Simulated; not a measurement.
# Si2WN4 (monolayer): band edges against the vacuum level, part 2 of 2

Aim: where the band edges of Si2WN4 (monolayer) lie below the vacuum, level by level.

Density functionals and G0W0, plane waves, PAW, Coulomb interaction cut off across the vacuum. Known limits of the many-body steps: not at the basis limit; coarse mesh for a sheet; no spin-orbit coupling.

So far. Step 5 (G0W0@PBE, 87 bands, 9×9×1 mesh): The gap on the mesh goes from 2.05 eV to 3.06 eV, a correction of +1.01 eV. Between the two edge states, bare exchange in place of the xc potential would open the gap by 5.13 eV, and correlation takes back 4.13 eV. Step 6 (G0W0@PBE, 208 bands, 9×9×1 mesh): Against the run with 9×9×1 mesh, 66 empty bands, screening to 22.5 eV, PAW set soft_1 files, the gap moves by −0.08 eV.

### Step 7. G0W0@PBE, 424 bands, 9×9×1 mesh

Level of this step: G0W0 on PBE, plane waves, PAW; PAW set soft_1.

input.yaml

```yaml
crystal:
  lattice:
    - [2.9139583244, 0.0, 0.0]
    - [-1.4569791622, 2.5235619345, 0.0]
    - [0.0, 0.0, 37.2]
  atoms:
    - { symbol: W, position: [0.0, 0.0, 0.5] }
    - { symbol: "N", position: [0.3333333333, 0.6666666667, 0.5337160717] }
    - { symbol: "N", position: [0.3333333333, 0.6666666667, 0.4662839283] }
    - { symbol: Si, position: [0.3333333333, 0.6666666667, 0.5806952339] }
    - { symbol: Si, position: [0.3333333333, 0.6666666667, 0.4193047661] }
    - { symbol: "N", position: [0.6666666667, 0.3333333333, 0.5942480184] }
    - { symbol: "N", position: [0.6666666667, 0.3333333333, 0.4057519816] }
  periodic: [true, true, false]
kpoints:
  mp_grid: { grid: [9, 9, 1] }
hamiltonian:
  xc: pbe
  pseudopotentials: { kind: paw, paw: { folder: soft_1 } }
scf:
  occupations: { method: fixed }
  convergence: { dr2_threshold: 1.0e-10 }
gw:
  n_empty_bands: 403
  ecut_chi: 75.0
  qp_bands: [v2, c2]
  qp_kpoints: band_edges
  screening: { model: contour_deformation }
```

Command:

```
$ dft run input.yaml --threads 3 --pin off --max-ram 92160MiB --backend cuda --events-out ev --progress --plain --runs-dir out --devices 1 --max-vram 13GiB
```

Numbers of over 12 decimals in the logs are rounded to 6 here.

What it wrote:

```text
GPUs: using 1 of 1 available (devices: 1).
[...]
GPU FFT provider: cuFFT
GPU libraries: cuBLAS 13.8.2, cuFFT 12.4.0, cuSOLVER 12.3.4
Crystal: 7 atoms, lattice volume = 273.552 Å³
Basis set: ecut = 420 eV, 5309 PW (Γ)
Bands: 28, of which v1, the nominal top of the filled ones, is band 21 counted from 1 (20 counted from 0)
Symmetry: 12 space group operations
[...]
k-points: 12 of 81 (time reversal used)
[...]
1    23     -2.2166   -15.3117    -3.7684   -20.0420  0.7680    -1.2376    -1.2548  root
[...]
11    20     -7.6157   -21.1361     3.3528   -17.1059  0.7623    -8.3019    -8.2931  root
    11    21     -5.4170   -20.6476     1.0393   -19.5197  0.7751    -5.5056    -5.5055  root
    11    22     -3.0646   -16.7696    -3.2267   -20.7772  0.7754    -2.2749    -2.2837  root
    11    23     -0.4998   -15.2362    -4.8916   -21.0489  0.7517     0.4466     0.4213  root
[key lines of the parts left out:]
SCF converged after 13 iterations
Free energy (F): -13200.050639 eV
Fermi energy:    -5.113509 eV
```

Run time: 44 s. Hardware: 1 × NVIDIA H100 80GB HBM3 (shared by 6 runs) with 3 threads of AMD EPYC 7R13 (Zen 3), shared host; peak memory 1.9 GiB.

This step gave:

```yaml
bands_summed: 424
plane_waves_in_the_screening_matrix: 389
g0w0_gap_on_the_mesh: 2.944 eV
k_of_the_valence_top: 0, 0, 0
k_of_the_conduction_bottom: 0.3333, 0.3333, 0
starting_gap_on_the_mesh: 2.049 eV
least_direct_g0w0_gap_on_the_computed_points: 3.222 eV
```

Against the run with 9×9×1 mesh, 187 empty bands, screening to 45 eV, PAW set soft_1 files, the gap moves by −0.03 eV.

### Step 8. G0W0@PBE, 762 bands, 9×9×1 mesh

Edit input.yaml of step 7 so:

```diff
@@ -21,6 +21,5 @@
   occupations: { method: fixed }
-  convergence: { dr2_threshold: 1.0e-10 }
 gw:
-  n_empty_bands: 403
-  ecut_chi: 75.0
+  n_empty_bands: 741
+  ecut_chi: 112.5
   qp_bands: [v2, c2]
```

What it wrote:

```text
GPUs: using 1 of 1 available (devices: 1).
[...]
GPU FFT provider: cuFFT
GPU libraries: cuBLAS 13.8.2, cuFFT 12.4.0, cuSOLVER 12.3.4
Crystal: 7 atoms, lattice volume = 273.552 Å³
Basis set: ecut = 420 eV, 5309 PW (Γ)
Bands: 28, of which v1, the nominal top of the filled ones, is band 21 counted from 1 (20 counted from 0)
Symmetry: 12 space group operations
[...]
k-points: 12 of 81 (time reversal used)
[...]
1    23     -2.2165   -15.3117    -3.9900   -20.0420  0.7644    -1.4667    -1.4763  root
[...]
11    20     -7.6157   -21.1361     3.1564   -17.1059  0.7592    -8.5050    -8.4894  root
    11    21     -5.4169   -20.6476     0.8124   -19.5198  0.7720    -5.7336    -5.7324  root
    11    22     -3.0645   -16.7697    -3.4237   -20.7773  0.7714    -2.4761    -2.4807  root
    11    23     -0.4997   -15.2363    -5.0778   -21.0490  0.7486     0.2526     0.2351  root
[key lines of the parts left out:]
SCF converged after 10 iterations
Free energy (F): -13200.050639 eV
Fermi energy:    -5.113428 eV
```

Elapsed: 2.3 min, on 1 × NVIDIA H100 80GB HBM3 (shared by 6 runs) with 3 threads; peak memory 3.3 GiB; 4.3 min of CPU time.

Numbers from this step:

- bands summed: 762
- plane waves in the screening matrix: 791
- G0W0 gap on the mesh: 2.960 eV
- k of the valence top: 0, 0, 0
- k of the conduction bottom: 0.3333, 0.3333, 0
- starting gap on the mesh: 2.049 eV
- least direct G0W0 gap on the computed points: 3.252 eV

Against the run with 9×9×1 mesh, 403 empty bands, screening to 75 eV, PAW set soft_1 files, the gap moves by +0.016 eV.

### Step 9. Edges on one scale

Energies in eV below the vacuum level of the top face. Times are wall times on 1 × NVIDIA H100 80GB HBM3 (shared by 6 runs) with 3 threads of AMD EPYC 7R13 (Zen 3), shared host, good to a factor of about two.

```
              level   mesh  ionisation potential  electron affinity  difference     time
                PBE  9×9×1                  5.11               3.06        2.05    7.8 s
              HSE06  9×9×1                  5.60               2.99        2.61     27 s
               PBE0  9×9×1                  5.96               2.68        3.28     26 s
 G0W0@PBE, 87 bands  9×9×1                  4.63               1.57        3.06     12 s
G0W0@PBE, 208 bands  9×9×1                  4.96               1.98        2.98     27 s
G0W0@PBE, 424 bands  9×9×1                  5.23               2.28        2.94     44 s
G0W0@PBE, 762 bands  9×9×1                  5.44               2.48        2.96  2.3 min
```

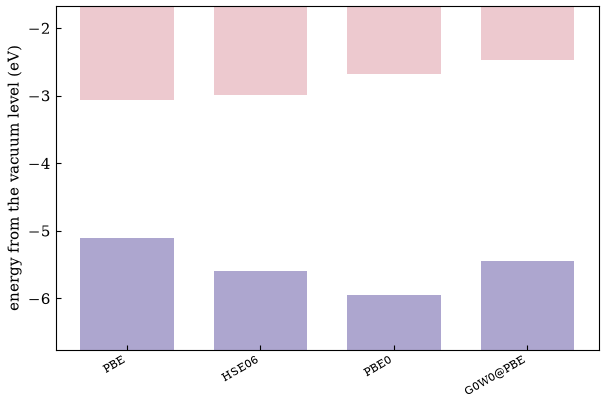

Valence (lower) and conduction (upper) bands against the vacuum level.

### Step 10. Results

```json
{
  "PBE": "IP 5.11 eV, EA 3.06 eV",
  "HSE06": "IP 5.60 eV, EA 2.99 eV",
  "PBE0": "IP 5.96 eV, EA 2.68 eV",
  "G0W0@PBE, 762 bands (short of the band limit)": "IP 5.44 eV, EA 2.48 eV",
  "estimated G0W0 limit": "IP 5.71 eV, EA 2.73 eV",
  "known limits": "not at the basis limit; coarse mesh for a sheet; no spin-orbit coupling"
}
```

From 87 to 762 bands the ionisation potential grows by +0.82 eV while the gap changes by −0.09 eV. A line in one over the bands estimates limits of 5.71 eV and 2.73 eV; the pair below gives 5.49 eV for the first, so the estimate is still climbing and is likely low. Against PBE, G0W0 at that limit moves the valence edge by −0.60 eV and the conduction edge by +0.34 eV. Absolute G0W0 levels, the valence edge above all, usually converge more slowly with bands than the gap, and all values hold for this one mesh. The mesh in the plane is coarse for a sheet; gap and any exciton binding can still move on denser ones. The many-body steps are scalar-relativistic: spin-orbit coupling is not in them.

[Paths, hosts, dates, memory and timing lines, banners, echoed tables and standing remarks are left out of the program output.]

[Logs are printed without paths, hosts, clocks, repeated set-up lines and the standing remarks that a program may print on its own settings, such as how far it seeks lower states.]

[Runs of the session that timed out or met a known fault of the program may be left out.]

[Cells called generated may have been cut or substituted from an entry of the Crystallography Open Database or the Materials Project.]

[Hosts, paths, dates, database ids (printed as entryN), source tags and the programs' standing remarks are cut or masked in the printed files.]
